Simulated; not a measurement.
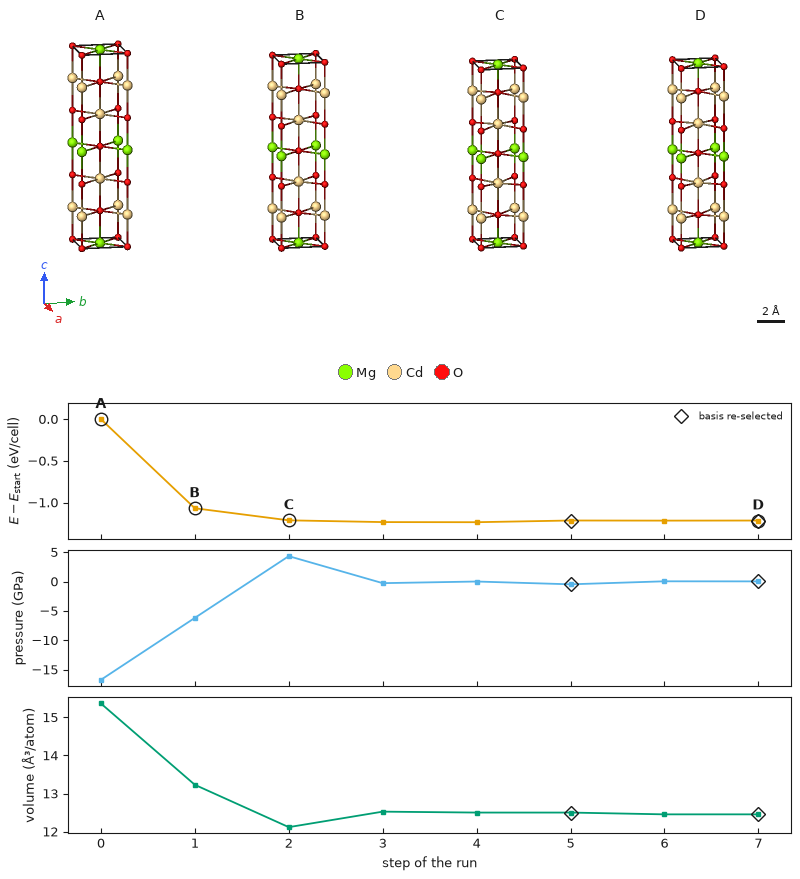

Frames of a relaxation of crystalline MgCd2O3 (a generated structure, set up in I4/mmm) (coarse preliminary run), marked on the history of the run. Style: ball-and-stick. Shown: the conventional cell (2 times the calculation's cell), slightly off an axis. Lengths and directions refer to the drawn axes.

Computed with an electronic-structure code, DFT PBE, scalar-relativistic, plane waves, PAW.

Input file:
```yaml
crystal:
  lattice:
    - [-1.75787159, 1.75787159, 7.45801755]
    - [1.75787159, -1.75787159, 7.45801755]
    - [1.75787159, 1.75787159, -7.45801755]
  atoms:
    - { symbol: Mg, position: [0.5, 0.5, 0.0] }
    - { symbol: Cd, position: [0.83333333, 0.83333333, 0.0] }
    - { symbol: Cd, position: [0.16666667, 0.16666667, 0.0] }
    - { symbol: O, position: [0.0, 0.0, 0.0] }
    - { symbol: O, position: [0.66666667, 0.66666667, 0.0] }
    - { symbol: O, position: [0.33333333, 0.33333333, 0.0] }
basis:
  ecutwfc: 420
kpoints:
  mp_grid: { grid: [8, 8, 8] }
hamiltonian:
  xc: pbe
scf:
  occupations: { method: gaussian, width: 0.1 }
  lower_state_search: "off"
output:
  forces: true
  stress: true
  eigenvalues: true
relax:
  adjacent_minimum: "off"
  f_tol: 0.04
  max_steps: 70
  cell: { stress_tol: 0.4 }
```

Command:
```bash
dft run input.yaml --threads 1 --pin off --max-ram 2560MiB --backend cpu --events-out ev --progress --plain --runs-dir out
```

**What happens along the run?**

After 5 accepted moves (7 points after the start) the energy has fallen by 1.216 eV per cell of the calculation. Largest force component: 0.52 eV/Å at the start, 0.0066 eV/Å at the end. The pressure goes from −16.74 to 0.02 GPa. At 2 points the geometry stayed and the basis and grid were re-selected for the new cell (energy shift of 20.5 meV per cell of the calculation at most each time). The largest moves relative to the cell, 0.15 Å, are those of O5 and O6. O5 goes along −c. Largest moves by element: O 0.15 Å, Cd 0.02 Å. Mg stays in place. Cell: a = b 3.516 → 3.285 Å (−6.6 %), c 14.916 → 13.847 Å (−7.2 %). Volume −18.9 %. Among the contacts that change: Mg1–O5 2.486 → 2.163 Å, Cd2–O4 2.486 → 2.290 Å, Mg1–O4 2.486 → 2.323 Å, Cd2–O6 2.486 → 2.326 Å. Bond angles that change, for instance: O5–Cd3–O5 180.0° → 173.7°, Cd3–O5–Cd3 180.0° → 173.7°, Cd2–O5–Cd3 90.0° → 86.9°. The space group stays I4/mmm (No. 139). Energy changes below include the shifts from bases selected anew. From step 0 to 1: O atoms move most (0.05 Å), volume −13.9 %, energy −1.069 eV per cell of the calculation. From step 1 to 2: O atoms move most (0.09 Å), volume −8.4 %, energy −0.145 eV per cell of the calculation. From step 2 to 7: volume +2.8 %, energy −2.4 meV per cell of the calculation.

```
step  E − E(0), meV/atom  largest force component, eV/Å  pressure, GPa  volume, Å³/atom                      note
   0                0.00                         0.5154         -16.74           15.364                          
   1             -178.10                         0.5329          -6.19           13.230                          
   2             -202.25                         0.0235           4.32           12.118                          
   3             -205.75                         0.0570          -0.28           12.525                          
   4             -205.99                         0.0137           0.00           12.501                          
   5             -202.58                         0.0141          -0.48           12.501  same geometry, new basis
   6             -202.81                         0.0066           0.04           12.454                          
   7             -202.64                         0.0066           0.02           12.454  same geometry, new basis
```

Cost: the PBE cell relaxation behind this (6 atoms in its input) needed 1.7 min on one thread of Intel Xeon at 2.7 GHz, with a peak memory of 0.49 GiB. The host was shared, and the program was a development build.
